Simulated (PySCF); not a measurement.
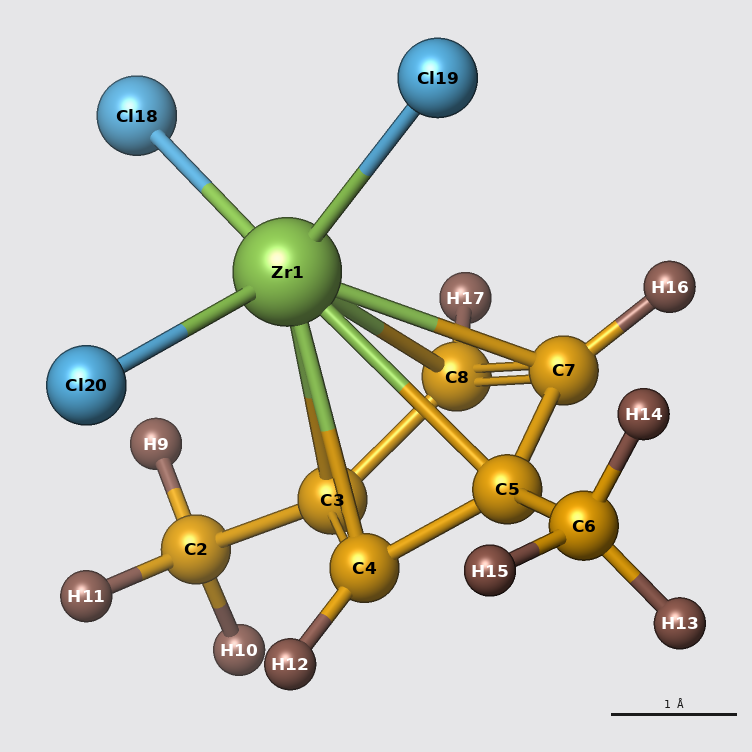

The atoms are numbered. The species is neutral and a spin singlet. The geometry was computed by an optimisation with PBE0-D3(BJ)/def2-SVP. No frequency run is at hand to confirm it as a minimum.

Which atoms are bonded, and how long are the bonds? Leave out bonds to hydrogen.

```
    bond  length (Å)
  Zr1–C3       2.494
  Zr1–C4       2.480
  Zr1–C5       2.486
  Zr1–C7       2.473
  Zr1–C8       2.475
Zr1–Cl18       2.362
Zr1–Cl19       2.361
Zr1–Cl20       2.362
   C2–C3       1.494
   C3–C4       1.421
   C3–C8       1.421
   C4–C5       1.422
   C5–C6       1.494
   C5–C7       1.420
   C7–C8       1.417
```

Run time: the PBE0-D3(BJ)/def2-SVP geometry optimisation behind this (20 atoms in its input) took 23 min on one thread of Arm Neoverse N1, with a peak memory of 1.4 GiB. The host was shared with other jobs.
